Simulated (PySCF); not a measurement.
# C5H5Cl3O: runs on many settings, part 2 of 2

PySCF 2.14.0. Atoms count from 0. Earlier steps stand in the parts before.

## Step 4: TDDFT and polarisability: OLYP/pcseg-1

The job: settings as JSON, then the geometry in Å.

```
{"job": {"kind": "uv", "xc": "OLYP", "basis": "pcseg-1", "nstates": 12, "ntriplets": 0, "tda": true}, "charge": 0, "multiplicity": 1}
C     -1.810262     0.268545    -0.283278
C     -0.738213    -0.446062     0.534348
C      0.640732     0.164584     0.331755
C      0.961351     1.276246     0.934482
O      1.184899     2.259286     1.502476
C      1.603980    -0.512014    -0.566628
Cl     0.949840    -0.705458    -2.218138
Cl     3.117978     0.419768    -0.672393
Cl     2.000022    -2.153908     0.039975
H     -1.555008     0.261115    -1.338900
H     -1.915560     1.300612     0.041326
H     -2.766135    -0.233363    -0.155781
H     -0.677864    -1.492350     0.234863
H     -0.996437    -0.407473     1.593728
```

Method: TDA OLYP/pcseg-1, vertical, gas phase, core orbitals frozen in the response.

The program printed:

```text
coarse grid: 14488 points
cycle   1  E = -1648.9569177768  dE =  1.221e+00  |g| = 8.419e-01  |ddm| = 4.417e+00
cycle   2  E = -1647.9885189892  dE =  9.684e-01  |g| = 2.322e+00  |ddm| = 2.948e+00
cycle   3  E = -1649.0552351004  dE = -1.067e+00  |g| = 4.921e-01  |ddm| = 2.453e+00
cycle   4  E = -1649.1151467585  dE = -5.991e-02  |g| = 1.311e-01  |ddm| = 6.531e-01
cycle   5  E = -1649.1188298555  dE = -3.683e-03  |g| = 4.520e-02  |ddm| = 1.938e-01
cycle   6  E = -1649.1193344892  dE = -5.046e-04  |g| = 1.308e-02  |ddm| = 7.147e-02
cycle   7  E = -1649.1193805551  dE = -4.607e-05  |g| = 3.745e-03  |ddm| = 2.087e-02
cycle   8  E = -1649.1193831613  dE = -2.606e-06  |g| = 1.774e-03  |ddm| = 5.791e-03
final grid: 129352 points
cycle   9  E = -1649.1738813961  dE =  2.590e-05  |g| = 2.558e-02  |ddm| = 7.552e-02
cycle  10  E = -1649.1727824665  dE =  1.099e-03  |g| = 7.609e-02  |ddm| = 9.753e-02
cycle  11  E = -1649.1740097124  dE = -1.227e-03  |g| = 9.196e-03  |ddm| = 7.484e-02
cycle  12  E = -1649.1740302923  dE = -2.058e-05  |g| = 1.440e-03  |ddm| = 1.210e-02
cycle  13  E = -1649.1740307913  dE = -4.990e-07  |g| = 4.995e-04  |ddm| = 2.439e-03
cycle  14  E = -1649.1740308497  dE = -5.840e-08  |g| = 1.711e-04  |ddm| = 7.945e-04
cycle  15  E = -1649.1740308566  dE = -6.817e-09  |g| = 2.938e-05  |ddm| = 2.043e-04
cycle  16  E = -1649.1740308567  dE = -1.605e-10  |g| = 1.744e-05  |ddm| = 6.556e-05
converged SCF energy = -1649.1740308567

Static polarisability (au): isotropic 90.828, principal 76.315 92.462 103.708

Singlet excitations
state   eV       nm        f      main configurations
  1   3.3605    368.9   0.00123   H->L 1.00
  2   4.4176    280.7   0.00171   H->L+1 0.99
  3   4.5680    271.4   0.00013   H-1->L 0.99
  4   4.9977    248.1   0.00076   H-2->L 0.91
  5   5.0225    246.9   0.00228   H->L+3 0.94
  6   5.0763    244.2   0.00379   H-3->L 0.79, H->L+2 0.08
  7   5.3237    232.9   0.02803   H-4->L 0.71, H->L+2 0.18
  8   5.7398    216.0   0.05594   H-5->L 0.42, H->L+2 0.27, H-4->L 0.16
  9   5.8017    213.7   0.00054   H-1->L+1 0.96
 10   5.8484    212.0   0.03019   H-6->L 0.55, H-5->L 0.30
 11   5.9095    209.8   0.11417   H-6->L 0.38, H-5->L 0.25, H->L+2 0.19
 12   6.2080    199.7   0.00744   H-1->L+2 0.39, H-2->L+1 0.34, H-3->L+1 0.11
```

Run time: 54 s. Hardware: 1 thread of Arm Neoverse N1, shared host; peak memory 0.71 GiB.

The orbitals next to the gap, with their largest atomic shares:

```
orbital     eV                         atoms
 HOMO−3  -7.73  Cl6 50 %, Cl7 33 %, Cl8 11 %
 HOMO−2  -7.68  Cl8 53 %, Cl7 22 %, Cl6 17 %
 HOMO−1  -7.27  Cl8 40 %, Cl6 34 %, Cl7 26 %
   HOMO  -5.99     C2 41 %, O4 20 %, C3 14 %
   LUMO  -2.73     C3 41 %, O4 23 %, C5 11 %
 LUMO+1  -1.61   C5 33 %, Cl7 19 %, Cl8 16 %
 LUMO+2  -1.10    C5 32 %, Cl8 19 %, C3 18 %
```

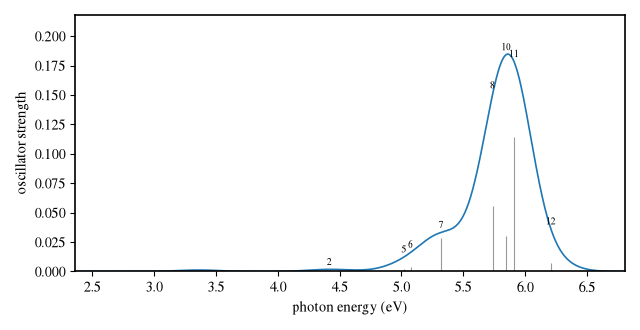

Absorption spectrum from the 12 singlet states computed; above the last one it falls off for lack of states. Lines are broadened to a width of 0.40 eV (Gaussian).

Ground-state properties from the same run:

```
           property  computed
  dipole moment (D)      2.08
polarisability (Å³)     13.46
 HOMO–LUMO gap (eV)      3.25
      −ε(HOMO) (eV)      5.99
```

## Step 5: NMR shieldings: PBE0/pcSseg-1

Same as in step 4 but for these lines:

```diff
@@ -1,2 +1,2 @@
-{"job": {"kind": "uv", "xc": "OLYP", "basis": "pcseg-1", "nstates": 12, "ntriplets": 0, "tda": true}, "charge": 0, "multiplicity": 1}
+{"job": {"kind": "nmr", "xc": "PBE0", "basis": "pcSseg-1", "pop": true, "scf": {"aux": "def2-qzvpp-jkfit"}}, "charge": 0, "multiplicity": 1}
 C     -1.810262     0.268545    -0.283278
```

With the program's defaults for keys left out, this is: GIAO PBE0/pcSseg-1 NMR shielding, non-relativistic, gas phase.

The program printed:

```text
final grid: 129352 points
cycle   1  E = -1648.3001473093  dE =  1.460e+00  |g| = 8.679e-01  |ddm| = 3.812e+00
cycle   2  E = -1647.6999019739  dE =  6.002e-01  |g| = 1.961e+00  |ddm| = 2.369e+00
cycle   3  E = -1648.4520015837  dE = -7.521e-01  |g| = 2.612e-01  |ddm| = 1.793e+00
cycle   4  E = -1648.4667119679  dE = -1.471e-02  |g| = 9.603e-02  |ddm| = 2.850e-01
cycle   5  E = -1648.4685108241  dE = -1.799e-03  |g| = 2.289e-02  |ddm| = 8.665e-02
cycle   6  E = -1648.4686258737  dE = -1.150e-04  |g| = 8.165e-03  |ddm| = 3.221e-02
cycle   7  E = -1648.4686383619  dE = -1.249e-05  |g| = 2.605e-03  |ddm| = 7.698e-03
cycle   8  E = -1648.4686399267  dE = -1.565e-06  |g| = 5.927e-04  |ddm| = 3.097e-03
cycle   9  E = -1648.4686400103  dE = -8.365e-08  |g| = 1.391e-04  |ddm| = 7.624e-04
cycle  10  E = -1648.4686400155  dE = -5.145e-09  |g| = 2.964e-05  |ddm| = 1.932e-04
cycle  11  E = -1648.4686400157  dE = -2.142e-10  |g| = 1.379e-05  |ddm| = 4.632e-05
converged SCF energy = -1648.4686400157

GIAO shielding tensors (ppm)
atom      isotropic    diamagn.    paramagn.     s11        s22        s33       span
  0 C      168.985     245.105     -76.121    152.964    167.373    186.617     33.653
  1 C      160.711     240.644     -79.933    148.627    161.470    172.037     23.410
  2 C      126.106     260.953    -134.846    105.876    124.841    147.602     41.725
  3 C      -11.811     259.215    -271.026    -93.336    -39.464     97.368    190.704
  4 O      -73.302     400.929    -474.231   -237.294   -122.771    140.159    377.453
  5 C       66.952     234.702    -167.750     48.149     66.273     86.434     38.285
  6 Cl     421.241    1144.720    -723.480     48.868    284.459    930.395    881.528
  7 Cl     457.900    1144.274    -686.374    124.255    270.708    978.736    854.481
  8 Cl     401.112    1144.263    -743.151     10.176    245.134    948.025    937.850
  9 H       29.790      28.083       1.707     24.507     31.260     33.604      9.097
 10 H       30.757      28.938       1.819     26.409     28.887     36.973     10.564
 11 H       30.519      27.389       3.130     25.618     27.331     38.609     12.991
 12 H       29.435      27.472       1.964     24.504     30.186     33.616      9.112
 13 H       29.136      28.308       0.827     23.428     28.284     35.695     12.267
```

It took 54 s on 1 thread of Arm Neoverse N1, shared host; peak memory 0.86 GiB.

This run: δ C3 198.7, C5 120.0, C2 60.8, C1 26.2, H12 2.43, H9 1.36 ppm (means over like atoms).

## Step 6: Shielding tensors: BHandHLYP/cc-pVDZ

Same as in step 5 but for these lines:

```diff
@@ -1,2 +1,2 @@
-{"job": {"kind": "nmr", "xc": "PBE0", "basis": "pcSseg-1", "pop": true, "scf": {"aux": "def2-qzvpp-jkfit"}}, "charge": 0, "multiplicity": 1}
+{"job": {"kind": "nmr", "xc": "BHandHLYP", "basis": "cc-pVDZ", "pop": true, "grid": 1}, "charge": 0, "multiplicity": 1}
 C     -1.810262     0.268545    -0.283278
```

Method: GIAO BHandHLYP/cc-pVDZ NMR shielding, non-relativistic, gas phase.

The program printed:

```text
final grid: 62392 points
cycle   1  E = -1648.9739027789  dE =  1.771e+00  |g| = 9.290e-01  |ddm| = 6.693e+00
cycle   2  E = -1648.6406520291  dE =  3.333e-01  |g| = 1.620e+00  |ddm| = 3.312e+00
cycle   3  E = -1649.1785647714  dE = -5.379e-01  |g| = 1.519e-01  |ddm| = 2.081e+00
cycle   4  E = -1649.1829653783  dE = -4.401e-03  |g| = 7.641e-02  |ddm| = 3.316e-01
cycle   5  E = -1649.1843021509  dE = -1.337e-03  |g| = 1.538e-02  |ddm| = 1.215e-01
cycle   6  E = -1649.1843618109  dE = -5.966e-05  |g| = 6.126e-03  |ddm| = 3.263e-02
cycle   7  E = -1649.1843718674  dE = -1.006e-05  |g| = 1.696e-03  |ddm| = 1.113e-02
cycle   8  E = -1649.1843731466  dE = -1.279e-06  |g| = 6.550e-04  |ddm| = 4.637e-03
cycle   9  E = -1649.1843733353  dE = -1.887e-07  |g| = 1.847e-04  |ddm| = 1.727e-03
cycle  10  E = -1649.1843733492  dE = -1.396e-08  |g| = 4.898e-05  |ddm| = 4.981e-04
cycle  11  E = -1649.1843733501  dE = -8.945e-10  |g| = 1.527e-05  |ddm| = 1.371e-04
converged SCF energy = -1649.1843733501

GIAO shielding tensors (ppm)
atom      isotropic    diamagn.    paramagn.     s11        s22        s33       span
  0 C      181.276     242.961     -61.685    165.851    179.835    198.144     32.294
  1 C      175.400     242.482     -67.081    165.204    175.702    185.295     20.091
  2 C      140.806     256.303    -115.497    122.028    141.215    159.176     37.148
  3 C       11.165     262.569    -251.404    -64.563    -11.373    109.432    173.995
  4 O      -37.595     402.203    -439.798   -191.196   -101.811    180.223    371.418
  5 C       81.907     239.108    -157.201     63.627     80.106    101.987     38.361
  6 Cl     533.764    1145.802    -612.038    211.038    407.975    982.279    771.241
  7 Cl     560.903    1144.784    -583.881    272.410    397.031   1013.267    740.858
  8 Cl     517.518    1144.963    -627.445    179.242    375.758    997.554    818.312
  9 H       30.160      29.546       0.614     24.943     31.776     33.759      8.816
 10 H       31.102      29.998       1.104     26.819     29.285     37.201     10.382
 11 H       30.853      27.836       3.017     26.122     27.772     38.665     12.543
 12 H       29.910      29.213       0.697     24.875     30.990     33.864      8.990
 13 H       29.594      29.320       0.274     23.974     28.645     36.163     12.189
```

Wall time 35 s (1 thread of Arm Neoverse N1, shared host); peak memory 0.79 GiB.

Key values: δ C3 188.3, C5 117.5, C2 58.6, C1 24.0, H12 2.19, H9 1.23 ppm (means over like atoms).

## Step 7: Comparing the runs: NMR shifts

Shifts (ppm) of some atoms, chosen among heavy atoms and hydrogens apart, means over like atoms, with basis size and wall time:

| run | C3 | C5 | C2 | C1 | H12 | H9 | O4 | functions | time |
| --- | --- | --- | --- | --- | --- | --- | --- | --- | --- |
| PBE0/def2-SVP | 184.0 | 119.4 | 54.6 | 24.2 | 2.20 | 1.16 | 373.9 | 163 | 50 s |
| PBE0/pcSseg-1 | 198.7 | 120.0 | 60.8 | 26.2 | 2.43 | 1.36 | 409.4 | 199 | 54 s |
| BHandHLYP/cc-pVDZ | 188.3 | 117.5 | 58.6 | 24.0 | 2.19 | 1.23 | 384.1 | 163 | 35 s |

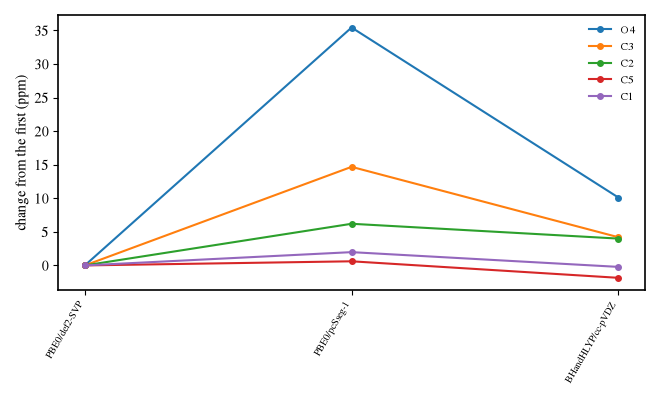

How five of the tabulated atoms move from run to run.

## Step 8: Outcome

What follows sums up all 2 parts.

| quantity | value |
| --- | --- |
| largest coupling of the table (HSE06/STO-3G) | 1J(C,H) C1–H12, 109.2 Hz |
| 13C shifts against TMS (PBE0/def2-SVP) | 184.0, 119.4, 54.6, 24.2, 16.3 ppm |
| 1H shifts against TMS (PBE0/def2-SVP, means over atoms taken as alike) | 2.20, 1.16 ppm |
| 17O shifts against H2O (PBE0/def2-SVP) | 373.9 ppm |
| shieldings of Cl (PBE0/def2-SVP, a mean where the table joins atoms) | Cl6 541.1 ppm |
| lowest singlet (OLYP/pcseg-1) | 3.36 eV (369 nm), f = 0.001 |
| brightest single state of those computed | state 11, 5.91 eV, f = 0.114 |
| range of the shift of O4 | 373.9 to 409.4 ppm |
| property runs in this session | 5, of which 0 failed and 1 gave unsound results |

In words: Single values in the summary come from the first run of each kind that ended normally (HSE06/STO-3G; PBE0/def2-SVP; OLYP/pcseg-1), which need not be the best level. A minimal basis gives no usable values, so read them as a test of settings alone. Of the pairs tabulated at HSE06/STO-3G, C1–H12 (mean over like pairs) couples most strongly (109.2 Hz; Fermi contact 108.3 Hz). Couplings across rotatable bonds belong to this one conformer; where others are populated, the observed values are averages. C5 stands next to heavy halogen, whose spin-orbit shielding this run leaves out, so the computed shift lies too far downfield, most of all for carbon beside Br or I. At PBE0/def2-SVP: Shielding is most anisotropic at Cl6, Cl7, Cl8 (span 747 ppm, paramagnetic term -603 ppm). The first singlet state (HOMO→LUMO 1.00) lies at 3.36 eV and is weak; of the 12 states computed, the strongest absorption comes from state 11 at 5.91 eV. Among the atoms with a shift in every run: In ppm, O4 moves most: its shift spreads over 35.4 ppm, from 373.9 (PBE0/def2-SVP) to 409.4 (PBE0/pcSseg-1). Couplings from bases without tight functions are rough.
